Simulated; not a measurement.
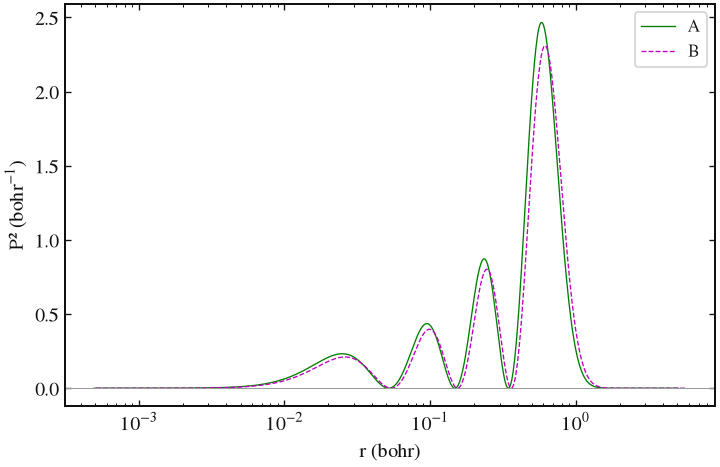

Two nuclei with the same 84 electrons, [Xe] 4f14 5d10 5f4 6s2, were computed: Es¹⁵⁺; No¹⁸⁺. Level of theory: scalar-relativistic Kohn-Sham, SCAN, spin-unpolarised, spherical densities, finite nucleus. Computed with the in-house radial solver.

The plot shows P² of the 5p orbital in both runs (large components where relativistic).

Question: Which curve belongs to which run?

Answer: A is No¹⁸⁺ (⟨r⟩ = 0.607 bohr, eigenvalue −684.6 eV); B is Es¹⁵⁺ (⟨r⟩ = 0.644 bohr, eigenvalue −555.2 eV). The larger nuclear charge pulls the orbital in.

Timing: two timed runs behind this needed 0.14 s of wall time each, on one thread (processor not recorded).
